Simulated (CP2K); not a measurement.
## Inner-shell spectrum of benzonitrile

Aim: the absorption lines of gas-phase benzonitrile (N K edge), atom by atom, and how they depend on functional, basis and the core-level correction.

Main program and level: CP2K 2026.2; linear-response TDDFT with core-valence separation, all-electron GAPW.

### 1. Set-up

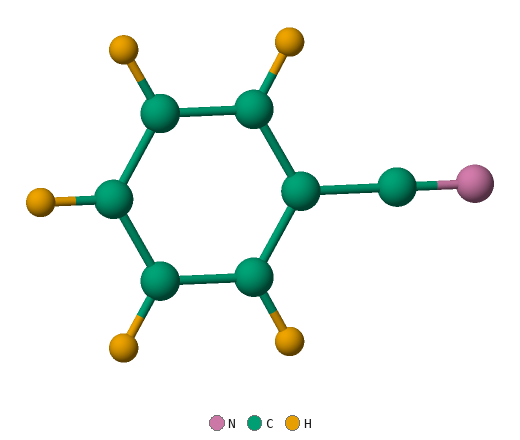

The cell as given, tilted (nitrogen pink, carbon teal, hydrogen orange).

Bond lengths: N1–C2 1.161 Å, C2–C3 1.434 Å, C3–C4 1.399 Å, C4–C5 1.396 Å, C5–C6 1.395 Å, C6–C7 1.395 Å, C3–C8 1.399 Å, C7–C8 1.396 Å, C4–H9 1.088 Å, C5–H10 1.088 Å, C6–H11 1.088 Å, C7–H12 1.087 Å, C8–H13 1.088 Å. Angles: N1–C2–C3 180.0°, C2–C3–C4 120.1°, C2–C3–C8 120.1°, C4–C3–C8 119.8°, C3–C4–C5 120.1°, C3–C4–H9 120.5°, C5–C4–H9 119.4°, C4–C5–C6 120.0°, C4–C5–H10 120.0°, C6–C5–H10 120.0°, C5–C6–C7 120.1°, C5–C6–H11 119.9°, C7–C6–H11 119.9°, C6–C7–C8 120.0°.

### 2. Geometry

The start structure is a rough guess, built from the bonding pattern.

Input file run.inp:

```
&GLOBAL
  PROJECT mol
  RUN_TYPE GEO_OPT
  PRINT_LEVEL LOW
  PREFERRED_DIAG_LIBRARY SCALAPACK
&END GLOBAL
&MOTION
  &GEO_OPT
    OPTIMIZER BFGS
    MAX_ITER 60
    MAX_FORCE 6.0E-4
    MAX_DR 6.0E-3
    RMS_DR 3.0E-3
  &END GEO_OPT
&END MOTION
&FORCE_EVAL
  &DFT
    BASIS_SET_FILE_NAME BASIS_MOLOPT_UZH
    POTENTIAL_FILE_NAME POTENTIAL_UZH
    CHARGE 0
    &MGRID
      CUTOFF 320
      REL_CUTOFF 40
    &END MGRID
    &SCF
      EPS_SCF 1.0E-6
      MAX_SCF 60
    &END SCF
    &XC
      &XC_FUNCTIONAL PBE
      &END XC_FUNCTIONAL
    &END XC
  &END DFT
  &SUBSYS
    &CELL
      ABC 14 14 14
      PERIODIC XYZ
    &END CELL
    &TOPOLOGY
      &CENTER_COORDINATES
      &END CENTER_COORDINATES
    &END TOPOLOGY
    &COORD
      N     3.605600    0.636500    0.041100
      C     2.462600    0.434800    0.028100
      C     1.051000    0.185500    0.012000
      C     0.148700    1.251200    0.102900
      C    -1.225900    1.006800    0.087100
      C    -1.700900   -0.300300   -0.019400
      C    -0.804900   -1.365400   -0.110300
      C     0.570300   -1.124200   -0.094700
      H     0.508900    2.274800    0.186400
      H    -1.926800    1.835400    0.157800
      H    -2.771900   -0.489400   -0.031600
      H    -1.177900   -2.383500   -0.193200
      H     1.261000   -1.962300   -0.166200
    &END COORD
    &KIND N
      BASIS_SET TZV2P-MOLOPT-PBE-GTH-q5
      POTENTIAL GTH-PBE-q5
    &END KIND
    &KIND C
      BASIS_SET TZV2P-MOLOPT-PBE-GTH-q4
      POTENTIAL GTH-PBE-q4
    &END KIND
    &KIND H
      BASIS_SET TZV2P-MOLOPT-PBE-GTH-q1
      POTENTIAL GTH-PBE-q1
    &END KIND
  &END SUBSYS
&END FORCE_EVAL
```

Run with:

```console
OMP_NUM_THREADS=4 cp2k.psmp -i run.inp -o run.out
```

Numbers of over 12 decimals in the logs are rounded to 6 here.

What it wrote:

```text
 [... set-up and first SCF ...]
    16 DIIS/Diag.  0.17E-05    1.3     0.00000095       -52.7014120741 -4.11E-11
  *** SCF run converged in    16 steps ***
  Electronic density on regular grids:        -38.0000000000       -0.0000000000
  Core density on regular grids:               37.9999999972       -0.0000000028
  Total charge density on r-space grids:       -0.0000000028
  Total charge density g-space grids:          -0.0000000028
  Overlap energy of the core charge distribution:               9.3424e-06
[...]
Total charge density on r-space grids:       -0.0000000028
  Total charge density g-space grids:          -0.0000000028
  Overlap energy of the core charge distribution:               8.37203e-06
  Self energy of the core charge distribution:               -125.201044
  Core Hamiltonian energy:                                     38.677250
  Hartree energy:                                              50.185891
  Exchange-correlation energy:                                -16.363868
  Total energy:                                               -52.701763
 ENERGY| Total FORCE_EVAL ( QS ) energy [hartree]            -52.701763
```

The job ended after 1.8 min (4 threads of Arm Neoverse V1, shared host; peak memory 1.7 GiB).

The optimisation converged. Bond lengths (Å): N1–C2 1.167, C2–C3 1.430, C3–C4 1.407, C3–C8 1.408, C4–C5 1.394, C5–C6 1.399, C6–C7 1.399, C7–C8 1.394, C–H 1.089.

### 3. N K edge, PBEh(45%), aug-cc-pVDZ

One atom of each bonding pattern is excited: N1 (bonded to C).

Input file run.inp:

```
&GLOBAL
  PROJECT mol
  RUN_TYPE ENERGY
  PRINT_LEVEL LOW
  PREFERRED_DIAG_LIBRARY SCALAPACK
&END GLOBAL
&FORCE_EVAL
  &DFT
    BASIS_SET_FILE_NAME EMSL_BASIS_SETS
    POTENTIAL_FILE_NAME POTENTIAL
    AUTO_BASIS RI_XAS MEDIUM
    CHARGE 0
    &MGRID
      CUTOFF 300
      REL_CUTOFF 50
      NGRIDS 5
    &END MGRID
    &QS
      METHOD GAPW
    &END QS
    &POISSON
      PERIODIC NONE
      PSOLVER WAVELET
    &END POISSON
    &SCF
      SCF_GUESS ATOMIC
      EPS_SCF 1.0E-07
      MAX_SCF 60
    &END SCF
    &XC
      &XC_FUNCTIONAL
        &HYB_GGA_XC_PBEH
          _BETA 0.45
        &END HYB_GGA_XC_PBEH
      &END XC_FUNCTIONAL
      &HF
        FRACTION 0.45
        &MEMORY
          MAX_MEMORY 6000
        &END MEMORY
      &END HF
    &END XC
    &XAS_TDP
      &DONOR_STATES
        DEFINE_EXCITED BY_INDEX
        ATOM_LIST 1
        STATE_TYPES 1s
        N_SEARCH 8
        LOCALIZE
      &END DONOR_STATES
      TAMM_DANCOFF T
      N_EXCITED 30
      GRID N 150 200
      &KERNEL
        RI_REGION 3
        &XC_FUNCTIONAL
          &HYB_GGA_XC_PBEH
            _BETA 0.45
          &END HYB_GGA_XC_PBEH
        &END XC_FUNCTIONAL
        &EXACT_EXCHANGE
          FRACTION 0.45
        &END EXACT_EXCHANGE
      &END KERNEL
    &END XAS_TDP
    &LOCALIZE
    &END LOCALIZE
  &END DFT
  &SUBSYS
    &CELL
      ABC 15 15 15
      PERIODIC NONE
    &END CELL
    &TOPOLOGY
      &CENTER_COORDINATES
      &END CENTER_COORDINATES
    &END TOPOLOGY
    &COORD
      N     3.603092    0.644174    0.042659
      C     2.454902    0.436464    0.027369
      C     1.047274    0.185494    0.010665
      C     0.142412    1.259359    0.102663
      C    -1.228714    1.008386    0.087134
      C    -1.703936   -0.303076   -0.018788
      C    -0.804264   -1.370332   -0.109758
      C     0.569512   -1.134178   -0.095567
      H     0.523542    2.275864    0.185786
      H    -1.929054    1.839855    0.158213
      H    -2.777061   -0.492242   -0.031295
      H    -1.175160   -2.391344   -0.193135
      H     1.277454   -1.958424   -0.165947
    &END COORD
    &KIND N
      BASIS_SET aug-cc-pVDZ
      POTENTIAL ALL
    &END KIND
    &KIND C
      BASIS_SET aug-cc-pVDZ
      POTENTIAL ALL
    &END KIND
    &KIND H
      BASIS_SET aug-cc-pVDZ
      POTENTIAL ALL
    &END KIND
  &END SUBSYS
&END FORCE_EVAL
```

What it wrote:

```text
[banner, memory and clock lines left out]
 [... set-up lines ...]
 [... banner ...]
 TOTAL NUMBERS AND MAXIMUM NUMBERS
  Total number of            - Atomic kinds:                                   3
                             - Atoms:                                         13
                             - Shell sets:                                    89
                             - Shells:                                        97
                             - Primitive Cartesian functions:                171
                             - Cartesian basis functions:                    245
                             - Spherical basis functions:                    229
  Maximum angular momentum of the orbital basis functions:                     2
 SCF PARAMETERS         Density guess:                                    ATOMIC
                        max_scf:                                              60
                        max_scf_history:                                       0
                        max_diis:                                              4
                        eps_scf:                                        1.00E-07
                        eps_scf_history:                                0.00E+00
                        eps_diis:                                       1.00E-01
                        eps_eigval:                                     1.00E-05
                        level_shift [a.u.]:                             0.000000
                        Mixing method:                           DIRECT_P_MIXING
                        No outer SCF
 Extrapolation method: initial_guess
 Number of electrons:                                                         54
 Number of occupied orbitals:                                                 27
 Number of molecular orbitals:                                                27
 Number of orbital functions:                                                229
 Number of independent orbital functions:                                    229
 SCF WAVEFUNCTION OPTIMIZATION
  Step     Update method      Time    Convergence         Total energy    Change
     1 P_Mix/Diag. 0.40E+00   16.5     4.58510735      -326.5440803797 -3.27E+02
     2 P_Mix/Diag. 0.40E+00    3.4     2.48868923      -325.3050588366  1.24E+00
     3 P_Mix/Diag. 0.40E+00    3.4     1.40594076      -324.7411143242  5.64E-01
     4 P_Mix/Diag. 0.40E+00    3.4     0.81117252      -324.4704525170  2.71E-01
     5 P_Mix/Diag. 0.40E+00    3.3     0.47022594      -324.3331858863  1.37E-01
     6 P_Mix/Diag. 0.40E+00    3.5     0.27310761      -324.2601472850  7.30E-02
     7 P_Mix/Diag. 0.40E+00    3.9     0.15821594      -324.2197906614  4.04E-02
     8 P_Mix/Diag. 0.40E+00    3.8     0.09124764      -324.1968713952  2.29E-02
     9 DIIS/Diag.  0.20E-02    3.9     0.07692288      -324.1836060730  1.33E-02
    10 DIIS/Diag.  0.25E-03    3.6     0.00070180      -324.1644531400  1.92E-02
    11 DIIS/Diag.  0.16E-03    3.8     0.00140671      -324.1644531895 -4.96E-08
    12 DIIS/Diag.  0.31E-03    3.7     0.00026804      -324.1644531994 -9.86E-09
    13 DIIS/Diag.  0.66E-04    3.7     0.00003122      -324.1644532375 -3.81E-08
    14 DIIS/Diag.  0.83E-05    3.7     0.00001326      -324.1644532389 -1.44E-09
    15 DIIS/Diag.  0.16E-05    3.7     0.00000201      -324.1644532390 -3.46E-11
    16 DIIS/Diag.  0.93E-06    3.8     0.00000128      -324.1644532390 -2.10E-12
    17 DIIS/Diag.  0.71E-06    3.7     0.00000071      -324.1644532390 -1.36E-12
    18 DIIS/Diag.  0.19E-06    3.7     0.00000026      -324.1644532390 -2.84E-13
    19 DIIS/Diag.  0.43E-06    3.7     0.00000038      -324.1644532390  1.14E-13
    20 DIIS/Diag.  0.78E-07    3.5     0.00000003      -324.1644532390  0.00E+00
  *** SCF run converged in    20 steps ***
  Electronic density on regular grids:        -39.1047650274       14.8952349726
  Core density on regular grids:               54.0000000000       -0.0000000000
  Hard and soft densities (Lebedev):         -313.4808735664     -298.5856381072
  Total Rho_soft + Rho1_hard - Rho1_soft      -54.0000004866
  Total charge density (r-space):              -0.0000004866
  Total Rho_soft + Rho0_soft (g-space):        -0.0000005586
  Overlap energy of the core charge distribution:               3.33767e-05
  Self energy of the core charge distribution:               -258.641173
  Core Hamiltonian energy:                                    -56.714240
  Hartree energy:                                             102.925982
  Exchange-correlation energy:                                -10.083204
  Hartree-Fock Exchange energy:                               -20.058909
  GAPW| Exc from hard and soft atomic rho1:                   -16.144763
  GAPW| local Eh = 1 center integrals:                        -65.448179
  Total energy:                                              -324.164453
  !===========================================================================!
  !                              XAS TDP                                      !
  !    Starting TDDFPT driven X-rays absorption spectroscopy calculations     !
  !===========================================================================!
  # Create and initialize the XAS_TDP environment
 LOCALIZE| The spread relative to a set of orbitals is computed
 LOCALIZE| Orbitals to be localized: Those with index between          1 and        8
 LOCALIZE| Spread defined by the Berry phase operator
 LOCALIZE| Optimal unitary transformation generated by Jacobi algorithm
  XAS_TDP| Reference calculation: Restricted Closed-Shell Kohn-Sham
  XAS_TDP| Tamm-Dancoff Approximation (TDA): On
  XAS_TDP| Transition Dipole Representation: VELOCITY
  XAS_TDP| EPS_PGF_XAS: 1.0E-05 (= EPS_PGF_ORB)
  XAS_TDP| EPS_FILTER: 1.0E-10
  XAS_TDP| Radial Grid(s) Info: Kind,  na,  nr
                                   N, 150, 200
  XAS_TDP| RI Region's Radius:  3.00 Ang
  XAS_TDP| XC Kernel Functional(s) used for the kernel:
 [... set-up lines ...]
  XAS_TDP| Exact Exchange Kernel: Yes
  EXACT_EXCHANGE| Scale: 0.450
  EXACT_EXCHANGE| Potential : Coulomb
  EXACT_EXCHANGE| EPS_SCREENING: 1.0E-08
  XAS_TDP| Overlap matrix occupation:  1.00
  # Localizing core orbitals for better identification
    Spread Functional     sum_in -w_i ln(|z_in|^2)    sum_in w_i(1-|z_in|^2)
                          sum_in w_i(1-|z_in|^2)/n
    Initial Spread (Berry) :                12.8104344166       11.6519545457
                                             1.4564943182
    Localization by iterative Jacobi rotation
    Localization  for spin   1 converged in      4 iterations
    Spread Functional     sum_in -w_i ln(|z_in|^2)    sum_in w_i(1-|z_in|^2)
                          sum_in w_i(1-|z_in|^2)/n
    Total Spread (Berry) :                   0.7601047525        0.7595081969
                                             0.0949385246
  # Diagonalize localized MOs wrt the KS matrix in the subspace of each excited
    atom for better donor state identification.
  # Assign the relevant subset of the    8  lowest energy MOs to excited atoms
                    Associated    Associated        Distance to   MO spread (Ang^2)
  Spin  MO index    atom index     atom kind    MO center (Ang)   -w_i ln(|z_ij|^2)
     1         1             1             N          2.223E-04           1.984E-02
  # Integrating the xc kernel on the atomic grids ...
      Excited atom, natoms in RI_REGION:
                 1                    3
  # Computing the RI 3-center Coulomb integrals ...
  # Computing the RI 3-center Exchange integrals for batch    1(/   1) of 1 atoms of kind: N
  # Start of calculations for donor state of type 1s for atom   1 of kind N
    The following localized MO(s) have been associated with the donor state(s)
    based on the overlap with the components of a minimal STO basis:
                                             Spin   MO index     overlap(sum)
                                                1          1          0.99287
    The next best overlap for spin 1 is 0.00000 for MO with index    1
    Mulliken population analysis retricted to the associated MO(s) yields:
                                                  Spin  MO index     charge
                                                     1         1      0.993
    Calculations done:
    First singlet XAS excitation energy (eV):                395.183752
  !===========================================================================!
  !     End of TDDFPT driven X-rays absorption spectroscopy calculations      !
  !===========================================================================!
 ENERGY| Total FORCE_EVAL ( QS ) energy [hartree]           -324.164453
```

Wall time 91 s (4 threads); peak memory 3.2 GiB.

229 basis functions. The leading line of an atom is its first one with 35 % of the strongest within 2.5 eV of its lowest line over the strength cut. The first lines with a strength over 0.0015, states within 0.01 eV together:

| atom | energy (eV) | states | strength, one atom |
| --- | --- | --- | --- |
| N1 (bonded to C) | 395.18 | 1 | 0.0463 |
|  | 395.69 | 1 | 0.0561 |
|  | 399.83 | 1 | 0.0086 |
|  | 401.31 | 1 | 0.0063 |
|  | 401.62 | 1 | 0.0023 |
|  | 401.77 | 2 | 0.0037 |
|  | 402.86 | 1 | 0.0026 |

On this uncorrected scale the thresholds (GW2X ionisation energy less its shift, from the run below) lie at N1 400.7 eV; lines above them are discretised continuum.

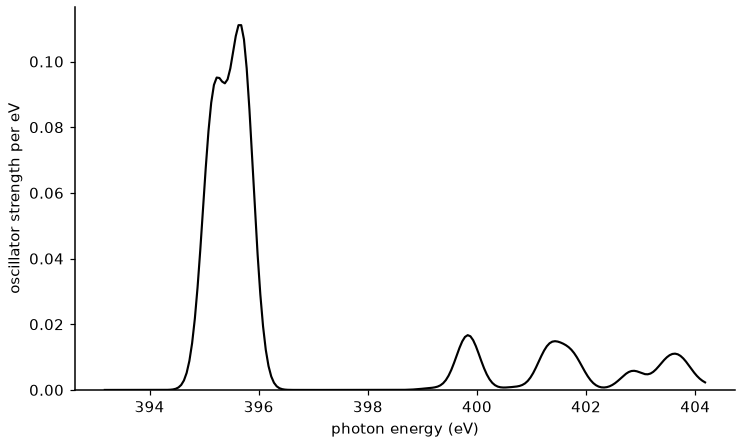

The N K spectrum of all atoms, Gaussian full width 0.5 eV.

### 4. GW2X correction, N K edge

Changed: GW2X switched on. The orbitals of the earlier run with this functional and basis are copied in, so most of the SCF is skipped.

Changes to run.inp since step 3:

```diff
@@ -25,3 +25,3 @@
     &SCF
-      SCF_GUESS ATOMIC
+      SCF_GUESS RESTART
       EPS_SCF 1.0E-07
@@ -64,2 +64,4 @@
       &END KERNEL
+      &GW2X
+      &END GW2X
     &END XAS_TDP
```

What it wrote:

```text
 [... SCF ...]
 Total energy:                                              -324.164453
 [...]
  # Start of calculations for donor state of type 1s for atom   1 of kind N
    The following localized MO(s) have been associated with the donor state(s)
    based on the overlap with the components of a minimal STO basis:
                                             Spin   MO index     overlap(sum)
                                                1          1          0.99287
    The next best overlap for spin 1 is 0.00000 for MO with index    1
    Mulliken population analysis retricted to the associated MO(s) yields:
                                                  Spin  MO index     charge
                                                     1         1      0.993
    - GW2X correction for donor MO with spin  1 and MO index    1:
                             iteration                convergence (eV)
                                     1                       13.336220
                                     2                        4.075780
                                     3                        0.125838
                                     4                        0.000096
      Final GW2X shift for this donor MO (eV):   5.277324
    Calculations done:
    First singlet XAS excitation energy (eV):                400.461076
    Ionization potentials for XPS (GW2X):                    406.018028
  !===========================================================================!
  !     End of TDDFPT driven X-rays absorption spectroscopy calculations      !
  !===========================================================================!
 ENERGY| Total FORCE_EVAL ( QS ) energy [hartree]           -322.452930
```

Run time: 25 s. Hardware: 4 threads; peak memory 3.3 GiB.

The closing ENERGY line (-322.453 Ha) differs from the SCF total energy (-324.164 Ha); it is printed after the GW2X step and isn't used here.

Against PBEh(45%) in aug-cc-pVDZ, the leading line moves by +5.28 eV, to 400.46 eV.

| atom | GW2X shift (eV) | core ionisation energy (eV) | leading line (eV) | term value (eV) |
| --- | --- | --- | --- | --- |
| N1 | 5.28 | 406.02 | 400.46 | 5.56 |

### 5. Another basis, N K edge

Changed: basis from aug-cc-pVDZ to 6-311G**.

Changes to run.inp since step 3:

```diff
@@ -93,3 +93,3 @@
     &KIND N
-      BASIS_SET aug-cc-pVDZ
+      BASIS_SET 6-311G**
       POTENTIAL ALL
@@ -97,3 +97,3 @@
     &KIND C
-      BASIS_SET aug-cc-pVDZ
+      BASIS_SET 6-311G**
       POTENTIAL ALL
@@ -101,3 +101,3 @@
     &KIND H
-      BASIS_SET aug-cc-pVDZ
+      BASIS_SET 6-311G**
       POTENTIAL ALL
```

What it wrote:

```text
 [... SCF ...]
 Total energy:                                              -324.194604
 [...]
  # Start of calculations for donor state of type 1s for atom   1 of kind N
    The following localized MO(s) have been associated with the donor state(s)
    based on the overlap with the components of a minimal STO basis:
                                             Spin   MO index     overlap(sum)
                                                1          1          0.99867
    The next best overlap for spin 1 is 0.00000 for MO with index    1
    Mulliken population analysis retricted to the associated MO(s) yields:
                                                  Spin  MO index     charge
                                                     1         1      0.999
    Calculations done:
    First singlet XAS excitation energy (eV):                394.669033
  !===========================================================================!
  !     End of TDDFPT driven X-rays absorption spectroscopy calculations      !
  !===========================================================================!
 ENERGY| Total FORCE_EVAL ( QS ) energy [hartree]           -324.194604
```

Elapsed: 58 s, on 4 threads; peak memory 2.3 GiB; 2.2 min of CPU time.

Against PBEh(45%) in aug-cc-pVDZ, the leading line moves by -0.51 eV, to 394.67 eV; the strength of N1's goes from 0.0463 to 0.0488.

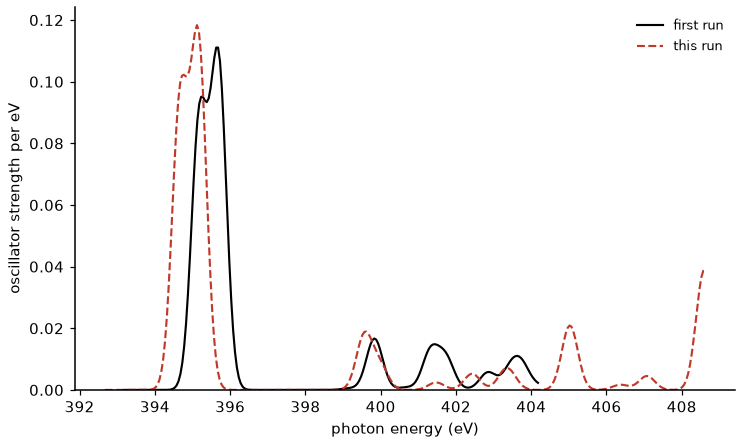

This run beside the first.

[end of part 1 of 2]

[Banner, clock and machine lines of the logs are left out without a mark of their own.]

[Logs are printed without paths, hosts, clocks, repeated set-up lines and the standing remarks that a program may print on its own settings, such as how far it seeks lower states.]

[Hosts, paths, dates, database ids (printed as entryN), source tags and the programs' standing remarks are cut or masked in the printed files.]
